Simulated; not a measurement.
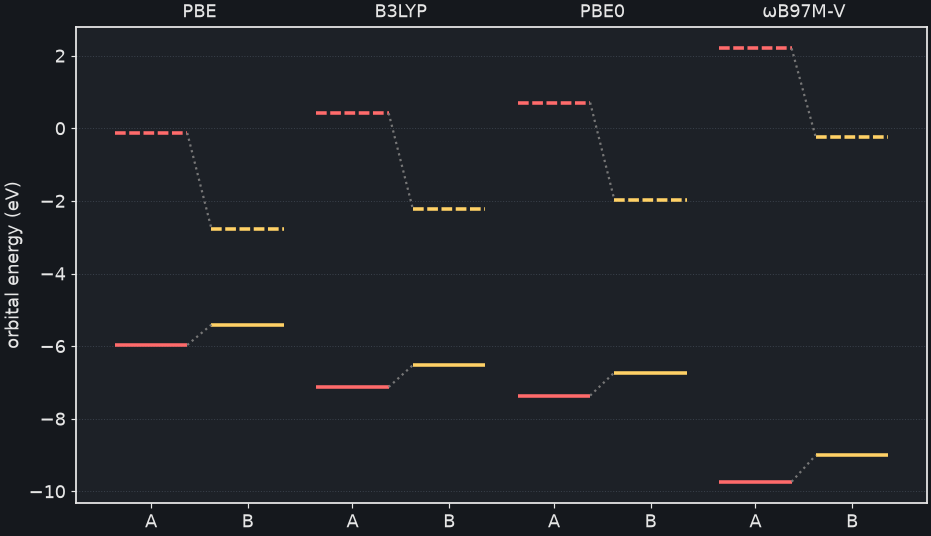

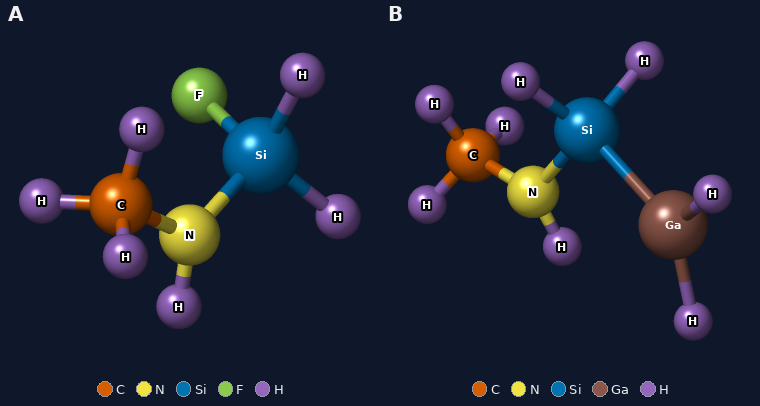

One change: A, CH₆FNSi (SMILES CN[SiH2]F), becomes B, CH₈GaNSi (SMILES CN[SiH2][GaH2]). F on Si is replaced by GaH₂. HOMO (solid) and LUMO (dashed) computed in def2-TZVPP at PBE0-D4/def2-TZVP geometries, both minima by their frequencies, gas phase. Empty levels above zero depend strongly on the basis.

What does the change do to HOMO and LUMO?

PBE: the HOMO rises by 0.56 eV, the LUMO falls by 2.64 eV, and the separation goes from 5.84 to 2.64 eV. B3LYP: the HOMO rises by 0.60 eV, the LUMO falls by 2.64 eV, and the separation goes from 7.54 to 4.30 eV. PBE0: the HOMO rises by 0.64 eV, the LUMO falls by 2.68 eV, and the separation goes from 8.07 to 4.76 eV. ωB97M-V: the HOMO rises by 0.73 eV, the LUMO falls by 2.45 eV, and the separation goes from 11.93 to 8.75 eV.

Do the functionals agree on the effect?

They agree on the direction for both levels; the HOMO shift lies between 0.56 and 0.73 eV and the LUMO shift between −2.68 and −2.45 eV, while the separations themselves differ by up to 6.1 eV between functionals.

Caveats: one conformer of each flexible molecule.
